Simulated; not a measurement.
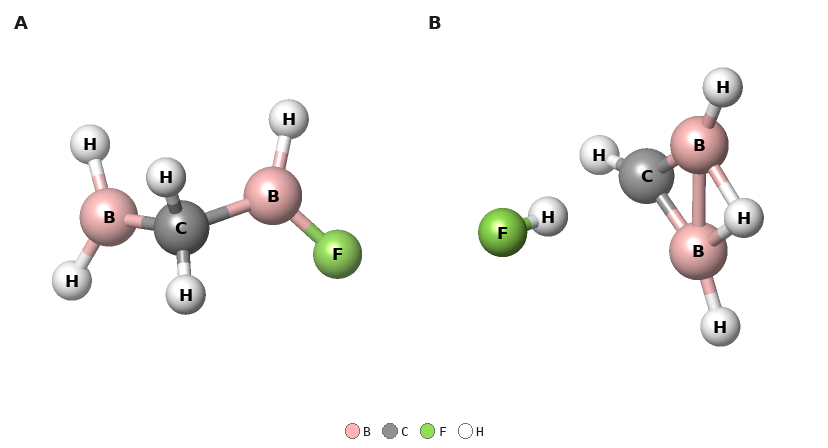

2 stationary structures of one formula. Geometries: PBE0-D4/def2-TZVP. Electronic energies: PBE0-D4/def2-TZVP, without zero-point energy. No frequency run is at hand to confirm each as a minimum. Each is one conformer, not always the lowest.

> Which is lowest in energy, and by how much?

A is lowest; B lies 181.6 kJ/mol above it.

Give E(B) − E(A) in kJ/mol at these levels too: RHF-CCSD(T) (frozen core)/def2-TZVPP; PBE0-D4/def2-TZVP; ωB97M-V/def2-TZVPP; r2SCAN-D4/def2-TZVPP; PBE0-D4/def2-TZVPP; PBE-D4/def2-TZVPP; B3LYP-D4/def2-TZVPP.

```tsv
level	E(B) − E(A) (kJ/mol)
RHF-CCSD(T) (frozen core)/def2-TZVPP	+189.2
PBE0-D4/def2-TZVP	+181.6
ωB97M-V/def2-TZVPP	+186.3
r2SCAN-D4/def2-TZVPP	+181.1
PBE0-D4/def2-TZVPP	+177.7
PBE-D4/def2-TZVPP	+164.9
B3LYP-D4/def2-TZVPP	+191.8
```

Time and hardware: 14 timed runs behind this (inputs of 9 atoms) needed 1.6 to 49 s of wall time each (median 3.2 s), on 2 threads of Arm Neoverse V2. The hosts were shared, and the program was a development build.
